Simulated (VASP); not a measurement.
# How uniaxial stress along [111] changes AlN (F-43m)

Strain engineering needs slopes: what does uniaxial stress along [111] do to the lattice and the band edges of AlN?

Method: LDA; plane waves and PAW (Al, N); cell typed or built by script, in the first sound run; inputs show where later runs differ, in VASP 6.6.1.

### 1. The starting structure

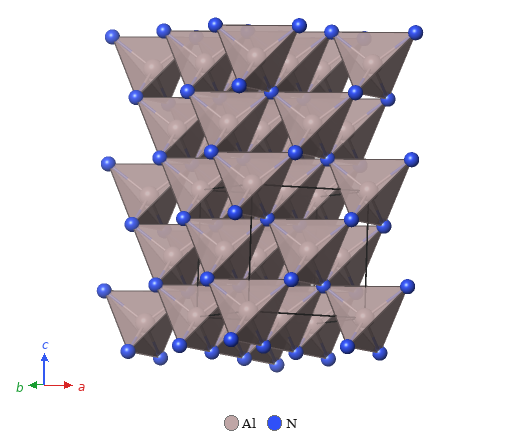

Start, viewed slightly off an axis; aluminium light grey, nitrogen blue. 1×2×2 cells are drawn. This picture shows the conventional cell, with its axes. Some periodic images of atoms are drawn too.

Coordinates:

```xyz
2
Lattice="0.0000 2.1900 2.1900 2.1900 0.0000 2.1900 2.1900 2.1900 0.0000" Properties=species:S:1:pos:R:3 pbc="T T T"
Al    0.0000    0.0000    0.0000
N     1.0950    1.0950    1.0950
```

### 2. Relax the crystal, LDA

The series starts from the cell that this level prefers, so that zero strain is near zero stress.

This step took 2 runs in a row; the last is shown.

Level: LDA; plane waves and PAW (Al, N); cell typed or built by script.

Input file INCAR:

```
SYSTEM = AlN
PREC = Accurate
ENCUT = 600
EDIFF = 1E-07
NELM = 120
ISMEAR = 0
SIGMA = 0.02
LREAL = .FALSE.
ALGO = Normal
GGA = CA
NBANDS = 10
LASPH = .TRUE.
LORBIT = 11
LWAVE = .FALSE.
LCHARG = .FALSE.
KPAR = 16
IBRION = 2
NSW = 40
ISIF = 3
EDIFFG = -0.005
POTIM = 0.4
```

Input file POSCAR:

```
AlN
1.0
    0.0000000000      2.1729629977      2.1729629977
    2.1729629977      0.0000000000      2.1729629977
    2.1729629977      2.1729629977      0.0000000000
Al N
1 1
Direct
    0.0000000000      0.0000000000      0.0000000000
    0.2500000000      0.2500000000      0.2500000000
```

Input file KPOINTS:

```
Automatic mesh
0
Gamma
12 12 12
0 0 0
```

Potentials, in the order of the species: Al and N (LDA family, release 64).

On the command line:

```console
$ mpirun -np 16 vasp_std
```

Output:

```text
[banner, memory and clock lines left out]
running   16 mpi-ranks, on    1 nodes
[...]
|                                                                             |
|           W    W    AA    RRRRR   N    N  II  N    N   GGGG   !!!           |
|           W    W   A  A   R    R  NN   N  II  NN   N  G    G  !!!           |
|           W    W  A    A  R    R  N N  N  II  N N  N  G       !!!           |
|           W WW W  AAAAAA  RRRRR   N  N N  II  N  N N  G  GGG   !            |
|           WW  WW  A    A  R   R   N   NN  II  N   NN  G    G                |
|           W    W  A    A  R    R  N    N  II  N    N   GGGG   !!!           |
|                                                                             |
|     For optimal performance we recommend to set                             |
|       NCORE = 2 up to number-of-cores-per-socket                            |
|     NCORE specifies how many cores store one orbital (NPAR=cpu/NCORE).      |
|     This setting can greatly improve the performance of VASP for DFT.       |
[...]
|     Unfortunately you need to use the default for GW and RPA                |
|     calculations (for HF NCORE is supported but not extensively tested      |
|     yet).                                                                   |
|                                                                             |

 LDA part: xc-table for (Slater(with rela. corr.)+CA(PZ))
 , standard interpolation
 POSCAR, INCAR and KPOINTS ok, starting setup
[...]
entering main loop
       N       E                     dE             d eps       ncg     rms          rms(c)
DAV:   1     0.121295161561E+02    0.12130E+02   -0.44324E+03  1456   0.769E+02
DAV:   2    -0.180827623717E+02   -0.30212E+02   -0.29360E+02  1794   0.139E+02
DAV:   3    -0.189339140754E+02   -0.85115E+00   -0.85003E+00  1774   0.232E+01
DAV:   4    -0.189373993829E+02   -0.34853E-02   -0.34851E-02  1628   0.172E+00
[...]
DAV:  10    -0.163761952241E+02   -0.19680E-04   -0.63420E-05  1566   0.609E-02    0.412E-02
DAV:  11    -0.163761938755E+02    0.13486E-05   -0.13174E-06  1622   0.881E-03    0.811E-03
DAV:  12    -0.163761938750E+02    0.54604E-09   -0.33902E-08   886   0.159E-03
   1 F= -.16376194E+02 E0= -.16376194E+02  d E =-.163762E+02
[...]
reached required accuracy - stopping structural energy minimisation
```

Elapsed: 3 s, on 16 MPI ranks of AMD EPYC 7R43, shared host; peak memory 1.9 GiB.

The logs omit lines about the potential files and the build; timing stands in the text.

Parts of OUTCAR (step 2):

```text
  Total        0.0012619      0.0012619      0.0012619      0.0000000     -0.0000000      0.0000000
  in kB        0.0985224      0.0985224      0.0985224      0.0000000     -0.0000000      0.0000000
  external PRESSURE =       0.0985224 kB  Pullay stress =       0.0000000 kB

 POSITION                                       TOTAL-FORCE (eV/Angst)
 -----------------------------------------------------------------------------------
      0.00000      0.00000      0.00000        -0.000000     -0.000000     -0.000000
      1.08648      1.08648      1.08648         0.000000      0.000000      0.000000
 -----------------------------------------------------------------------------------
    total drift:                               -0.000000     -0.000000     -0.000000

  FREE ENERGIE OF THE ION-ELECTRON SYSTEM (eV)
  ---------------------------------------------------
  free  energy   TOTEN  =       -16.3761938750 eV

  energy  without entropy=      -16.3761938750  energy(sigma->0) =      -16.37619387

 reached required accuracy - stopping structural energy minimisation

[... 3 further parts left out ...]
[key lines of the parts left out:]
E-fermi :   6.0464
```

This run gave:

```
energy(sigma→0) of the program : -16.3762 eV
stress, compression positive   : 0.01 along [111], 0.01 across it (mean), GPa
volume                         : 20.520 Å³
ionic steps                    : 1
```

### 3. Strain across the axis, LDA

One member in full: the axis is strained by -0.5 %, and the two directions across it are strained alike until their mean stress is under 0.012 GPa or five steps are spent.

This step took 3 runs, each at a new trial strain with the atoms of the one before; the last is shown.

Level: LDA; plane waves and PAW (Al, N); cell typed or built by script.

INCAR, as its differences from that of step 2:

```diff
@@ -15,7 +15,7 @@
 LCHARG = .FALSE.
-KPAR = 16
-IBRION = 2
-NSW = 40
-ISIF = 3
-EDIFFG = -0.005
-POTIM = 0.4
+KPAR = 4
+IBRION = 1
+NSW = 25
+ISIF = 2
+EDIFFG = -0.004
+POTIM = 0.3
```

Input file POSCAR:

```
AlN
1.0
   -0.0084431470      2.1663197560      2.1663197560
    2.1663197560     -0.0084431470      2.1663197560
    2.1663197560      2.1663197560     -0.0084431470
Al N
1 1
Direct
    0.9997071307      0.9997071307      0.9997071307
    0.2502928693      0.2502928693      0.2502928693
```

KPOINTS is that of step 2.

On the command line:

```console
$ mpirun -np 4 vasp_std
```

Output:

```text
[banner, memory and clock lines left out]
running    4 mpi-ranks, on    1 nodes
[...]
LDA part: xc-table for (Slater(with rela. corr.)+CA(PZ))
 , standard interpolation
 POSCAR, INCAR and KPOINTS ok, starting setup
[...]
entering main loop
       N       E                     dE             d eps       ncg     rms          rms(c)
DAV:   1     0.113437515626E+02    0.11344E+02   -0.43257E+03  3900   0.758E+02
DAV:   2    -0.181033417718E+02   -0.29447E+02   -0.28293E+02  4570   0.140E+02
DAV:   3    -0.189406073288E+02   -0.83727E+00   -0.83620E+00  4450   0.228E+01
DAV:   4    -0.189441766599E+02   -0.35693E-02   -0.35691E-02  4262   0.178E+00
[...]
DAV:  10    -0.163754235729E+02   -0.20425E-04   -0.55557E-05  4112   0.570E-02    0.402E-02
DAV:  11    -0.163754224034E+02    0.11696E-05   -0.13026E-06  4258   0.835E-03    0.764E-03
DAV:  12    -0.163754224055E+02   -0.21499E-08   -0.44088E-08  2344   0.178E-03
   1 F= -.16375422E+02 E0= -.16375422E+02  d E =-.163754E+02
 BRION: g(F)=  0.333E-07 g(S)=  0.000E+00
 reached required accuracy - stopping structural energy minimisation
```

Elapsed: 9 s, on 4 MPI ranks; peak memory 0.5 GiB; 33 s of CPU time.

Parts of OUTCAR (step 3):

```text
  Total        0.0926401      0.0926401      0.0926401      0.0929797      0.0929797      0.0929797
  in kB        7.2573874      7.2573874      7.2573874      7.2839917      7.2839917      7.2839917
  external PRESSURE =       7.2573874 kB  Pullay stress =       0.0000000 kB

 POSITION                                       TOTAL-FORCE (eV/Angst)
 -----------------------------------------------------------------------------------
      4.32293      4.32293      4.32293         0.000438      0.000438      0.000438
      1.08232      1.08232      1.08232        -0.000438     -0.000438     -0.000438
 -----------------------------------------------------------------------------------
    total drift:                               -0.000010     -0.000010     -0.000010

  FREE ENERGIE OF THE ION-ELECTRON SYSTEM (eV)
  ---------------------------------------------------
  free  energy   TOTEN  =       -16.3754224055 eV

  energy  without entropy=      -16.3754224055  energy(sigma->0) =      -16.37542241

[... 1 part as in an earlier step ...]

[... 3 further parts left out ...]
[key lines of the parts left out:]
E-fermi :   6.0924
```

Numbers from this step:

| Quantity | Value |
| --- | --- |
| energy(sigma→0) of the program | -16.3754 eV |
| stress, compression positive | 2.18 along [111], 0.00 across it (mean), GPa |
| ionic steps | 1 |

### 4. Band edges, HSE06

Short lines in KPOINTS_OPT sample the zone centre along and across the axis, for masses, and the other valleys.

Level: HSE06; plane waves and PAW (Al, N); cell typed or built by script.

Input file INCAR:

```
SYSTEM = AlN
PREC = Accurate
ENCUT = 600
EDIFF = 1E-06
NELM = 100
ISMEAR = 0
SIGMA = 0.02
LREAL = .FALSE.
ALGO = Normal
LHFCALC = .TRUE.
AEXX = 0.25
GGA = PE
HFSCREEN = 0.2
LASPH = .TRUE.
NBANDS = 9
PRECFOCK = Fast
LWAVE = .FALSE.
LCHARG = .FALSE.
KPAR = 4
```

POSCAR is that of step 3.

Input file KPOINTS:

```
Automatic mesh
0
Gamma
6 6 6
0 0 0
```

Input file KPOINTS_OPT:

```
Line mode
6
Line-mode
Reciprocal
  0.00000000   0.00000000   0.00000000
  0.01986712   0.01986712   0.01986712

  0.00000000   0.00000000   0.00000000
 -0.01223734   0.01223734   0.00000000

  0.31000000   0.31000000   0.00000000
  0.50000000   0.50000000   0.00000000

  0.00000000   0.31000000   0.31000000
  0.00000000   0.50000000   0.50000000

  0.45000000   0.45000000   0.45000000
  0.50000000   0.50000000   0.50000000

  0.45000000   0.00000000   0.00000000
  0.50000000   0.00000000   0.00000000

  0.42500000   0.42500000   0.00000000
  0.42493281   0.44223902   0.01723902

  0.50000000   0.50000000   0.50000000
  0.48776266   0.51223734   0.50000000
```

On the command line:

```console
$ mpirun -np 4 vasp_std
```

Output:

```text
[banner, memory and clock lines left out]
running    4 mpi-ranks, on    1 nodes
[...]
|                                                                             |
|               ----> ADVICE to this user running VASP <----                  |
|                                                                             |
|     You enforced a specific xc type in the INCAR file but a different       |
|     [... a line on the potential file left out ...]
|     I HOPE YOU KNOW WHAT YOU ARE DOING!                                     |
|                                                                             |

 LDA part: xc-table for (Slater+PW92), standard interpolation
 found WAVECAR, reading the header
 POSCAR, INCAR and KPOINTS ok, starting setup
[...]
reading WAVECAR
 the WAVECAR file was read successfully
 initial charge from wavefunction
 entering main loop
       N       E                     dE             d eps       ncg     rms          rms(c)
DAV:   1    -0.174624655262E+02   -0.17462E+02   -0.10411E+00   580   0.746E+00    0.944E+00
DAV:   2    -0.174634168211E+02   -0.95129E-03   -0.15274E-02   727   0.122E+00    0.612E+00
DAV:   3    -0.174616206369E+02    0.17962E-02   -0.44605E-03   604   0.393E-01    0.367E+00
DAV:   4    -0.174612584757E+02    0.36216E-03   -0.35811E-04   691   0.120E-01    0.217E+00
DAV:   5    -0.174610831398E+02    0.17534E-03   -0.52169E-05   602   0.747E-02    0.126E+00
DAV:   6    -0.174610263052E+02    0.56835E-04   -0.26085E-05   610   0.520E-02    0.731E-01
DAV:   7    -0.174610081405E+02    0.18165E-04   -0.50561E-06   667   0.237E-02    0.423E-01
DAV:   8    -0.174610020015E+02    0.61389E-05   -0.21389E-06   530   0.134E-02    0.244E-01
DAV:  10    -0.174609995894E+02    0.50437E-06   -0.27980E-07   297   0.573E-03
   1 F= -.17461000E+02 E0= -.17461000E+02  d E =-.375712E-35
 Start KPOINTS_OPT (optional k-point list driver)
k-point batch [1-32\48]
       N       E                     dE             ncg
DAV:   1     0.115615186150E+04   -0.56491E+04      584
DAV:   2     0.955042591957E+02   -0.10606E+04      821
DAV:   3     0.454996669679E+02   -0.50005E+02      651
DAV:   4     0.451449501519E+02   -0.35472E+00      731
DAV:   5     0.451432243342E+02   -0.17258E-02      724
DAV:   6     0.451432088313E+02   -0.15503E-04      788
DAV:   7     0.451432086630E+02   -0.16827E-06      610
k-point batch [33-48\48]
       N       E                     dE             ncg
DAV:   1     0.608188495193E+04   -0.58626E+04      288
DAV:   2     0.559113509035E+04   -0.49075E+03      376
DAV:   3     0.557186983182E+04   -0.19265E+02      307
DAV:   4     0.557170135489E+04   -0.16848E+00      353
DAV:   5     0.557170052989E+04   -0.82500E-03      350
DAV:   6     0.557170051909E+04   -0.10801E-04      361
DAV:   7     0.557170051892E+04   -0.17008E-06      240
```

Elapsed: 3 min, on 4 MPI ranks; peak memory 0.94 GiB.

OUTCAR, selected parts (step 4):

```text
  LATTYP: Found a trigonal (rhomboedric) cell.
 ALAT       =     3.0636504137
 COS(alpha) =     0.4960987710

 Subroutine GETGRP returns: Found  6 space group operations
 (whereof  6 operations were pure point group operations)

The static configuration has the point symmetry C_3v.

 Found     32 irreducible k-points:

   k-points           NKPTS =     32   k-points in BZ     NKDIM =    216   number of bands    NBANDS=      9

   dimension x,y,z NGX =    24 NGY =   24 NGZ =   24
   dimension x,y,z NGXF=    48 NGYF=   48 NGZF=   48

   ENCUT  =  600.0 eV  44.10 Ry    6.64 a.u.   6.12  6.12  6.12*2*pi/ulx,y,z

   NELECT =       8.0000    total number of electrons

  exchange ACFDT corr.  =         0.00000000  see jH, gK, PRB 81, 115126

 E-fermi :   5.4095

 k-point     1 :       0.0000    0.0000    0.0000
  band No.  band energies     occupation
      1     -11.3877      2.00000
      2       5.1885      2.00000
      3       5.1885      2.00000
      4       5.2402      2.00000
      5      10.9582      0.00000
      6      19.5917      0.00000
      7      19.5917      0.00000
      8      19.7557      0.00000
      9      24.9405      0.00000

 k-point     2 :       0.1667   -0.0000   -0.0000
  band No.  band energies     occupation
      1     -10.9535      2.00000
      2       3.2125      2.00000
      3       5.0455      2.00000
      4       5.0861      2.00000
      5      12.4480      0.00000
      6      18.7194      0.00000
      7      19.7970      0.00000
      8      19.9108      0.00000
      9      22.9946      0.00000

 POSITION                                       TOTAL-FORCE (eV/Angst)
 -----------------------------------------------------------------------------------
      4.32293      4.32293      4.32293         0.002183      0.002183      0.002183
      1.08232      1.08232      1.08232        -0.002183     -0.002183     -0.002183
 -----------------------------------------------------------------------------------
    total drift:                               -0.000033     -0.000033     -0.000033

  FREE ENERGIE OF THE ION-ELECTRON SYSTEM (eV)
  ---------------------------------------------------
  free  energy   TOTEN  =       -17.4609995894 eV

  energy  without entropy=      -17.4609995894  energy(sigma->0) =      -17.46099959

[... 1 part as in an earlier step ...]

[... 7 further parts left out ...]
```

Read from the output:

| Quantity | Value |
| --- | --- |
| energy(sigma→0) of the program | -17.4610 eV |

### 5. All members

Hybrid runs start from orbitals of a short LDA run, not shown.

Runs beyond LDA use the data sets made with LDA; this shifts their levels slightly, and their total energies have another zero.

The other members went through these steps as far as the tables show, with the same cutoff and, step by step, the same mesh; 43 runs are not shown. The session took 2.1 core hours (wall time by ranks) on a shared machine.

| strain along the axis (%) | strain across the axis (%) | stress along the axis, tension positive (GPa) | energy above the unstrained row (meV/atom) | gap on the mesh, LDA (eV) |
| --- | --- | --- | --- | --- |
| -2.000 | 0.341 | -8.776 | 5.781 | 3.083 |
| -1.500 | 0.252 | -6.556 | 3.278 | 3.122 |
| -1.000 | 0.166 | -4.366 | 1.479 | 3.159 |
| -0.500 | 0.083 | -2.183 | 0.386 | 3.195 |
| 0 | 0.000 | -0.010 | 0.000 | 3.230 |
| 0.500 | -0.076 | 2.155 | 0.301 | 3.211 |
| 1.000 | -0.149 | 4.333 | 1.296 | 3.191 |
| 1.500 | -0.221 | 6.478 | 2.976 | 3.170 |
| 2.000 | -0.287 | 8.605 | 5.332 | 3.148 |

Slopes at zero strain, from cubics through all rows: strain ratio -0.158, stress over strain 435 GPa.

Band edges at HSE06, counted from the valence-band top at Γ, with one row partly withheld:

| strain along the axis (%) | gap (eV) | conduction band at Γ (eV) | Δ or X valley along z (eV) | Δ or X valley along x (eV) | L valley along [111] (eV) | L valley along [-111] (eV) | second valence level below the top (eV) | third valence level below the top (eV) |
| --- | --- | --- | --- | --- | --- | --- | --- | --- |
| -2.000 | 4.454 | 5.694 | 4.454 | 4.454 | 8.827 | 9.083 | 0.209 | 0.209 |
| -1.500 | 4.491 | 5.705 | 4.491 | 4.491 | 8.879 | 9.073 | 0.157 | 0.157 |
| -1.000 | 4.526 | 5.713 | 4.527 | 4.527 | 8.931 | 9.061 | 0.104 | 0.104 |
| -0.500 | 4.560 | 5.718 | 4.560 | 4.560 | 8.982 | 9.048 | 0.052 | 0.052 |
| 0 | 4.592 | 5.721 | 4.592 | 4.592 | 9.033 | 9.033 | 0.000 | 0.000 |
| 0.500 | 4.571 | 5.668 | 4.571 | 4.571 | 9.031 | 8.964 | 0.000 | 0.051 |
| 1.000 | 4.550 | 5.614 | 4.550 | 4.550 | 9.030 | 8.895 | 0.000 | 0.098 |
| 1.500 | 4.527 | 5.557 | 4.527 | 4.527 | ? | 8.825 | 0.000 | 0.146 |
| 2.000 | 4.503 | 5.498 | 4.503 | 4.503 | 9.028 | 8.753 | 0.000 | 0.192 |

Conduction masses, in electron masses:

| strain along the axis (%) | conduction mass at Γ, along the axis | conduction mass at Γ, across it |
| --- | --- | --- |
| -2.000 | 0.317 | 0.292 |
| -1.500 | 0.312 | 0.293 |
| -1.000 | 0.305 | 0.292 |
| -0.500 | 0.303 | 0.294 |
| 0 | 0.297 | 0.297 |
| 0.500 | 0.290 | 0.297 |
| 1.000 | 0.285 | 0.299 |
| 1.500 | 0.277 | 0.298 |
| 2.000 | 0.273 | 0.300 |

### 6. A fit to the known rows

The quantity to fit is the splitting of the L valleys ([111] less [-111]) at HSE06: -0.257, -0.194, -0.131, -0.066, 0.000, 0.067, 0.135, 0.274 eV in the rows shown.

Fitting a parabola to the 8 known rows (d: strain along the axis less the strain across it, in %) gives E = 0.002256 d² + 0.1149 d + 2.81e-5 in eV; the residuals are 1.2e-4 eV r.m.s.

For the withheld row, d = 1.721, the fit gives 0.2043 eV.

### 7. The withheld row

The calculation gives 0.2045 eV, so the prediction is 0.0002 eV too low.

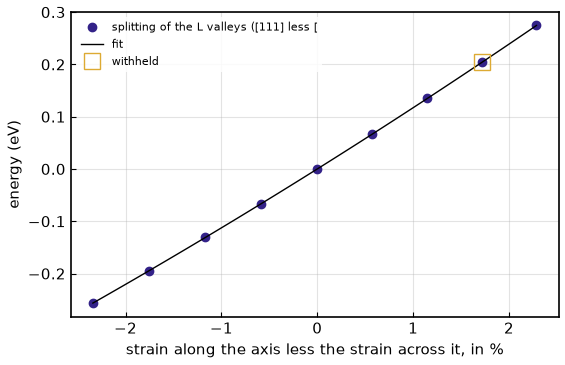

The rows, the fit and the withheld row.

The splitting is Ξu times 8/9 of d, with d as a fraction, so the linear term gives Ξu = 12.9 eV.

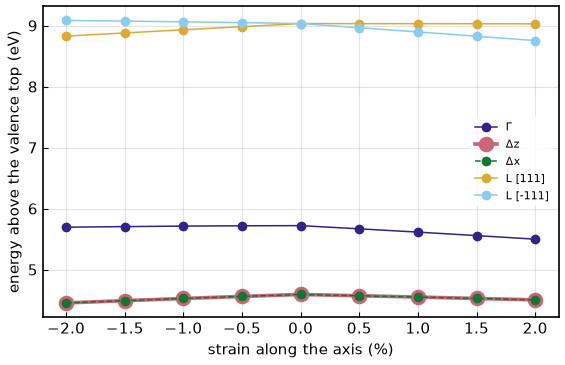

Conduction valleys at HSE06.

### 8. What came out

* Poisson ratio: 0.158
* Young's modulus along the axis: 435 GPa
* gap of the unstrained cell, HSE06: 4.59 eV
* shear deformation potential Ξu of the L valleys: 12.9 eV
* error of the predicted row: -0.2 meV

What this shows: As a check, the curvature of the energy gives 435 GPa for the same modulus (energy per volume = E/2 × strain²), 0 % from the slope of the stress. The energy also has a linear term worth 0.13 GPa that the stress column lacks, a mark of the finite basis. At HSE06 the lowest conduction valley is Δ or X throughout, and the gap runs between 4.45 and 4.59 eV. Hole masses are left out throughout, since the top bands are degenerate or cross in many series; of conduction masses, those of the Γ, L and (for Si and Ge under (001) strain) Δ valleys are kept where they change by under an eighth between rows. HSE06 ran on a coarser mesh than the semilocal levels. Spin-orbit coupling is left out at HSE06, so the valence splittings there lack it. Δ or X levels are the lowest on their line, refined by a parabola unless they lie at X; the gap is read from all points sampled and can differ from the lowest valley by some meV, or by tens of meV where strain moves the valence top off Γ. Temperature, zero-point motion and excitons are left out.

[Lines on the potential files, build, host, timing and source positions are cut from VASP's logs without a mark.]

[Logs are printed without paths, hosts, clocks, repeated set-up lines and the standing remarks that a program may print on its own settings, such as how far it seeks lower states.]

[Hosts, paths, dates, database ids (printed as entryN), source tags and the programs' standing remarks are cut or masked in the printed files.]

[In band tables of VASP the shares of atoms and orbitals are scaled to a sum of 1 inside the atoms' spheres.]
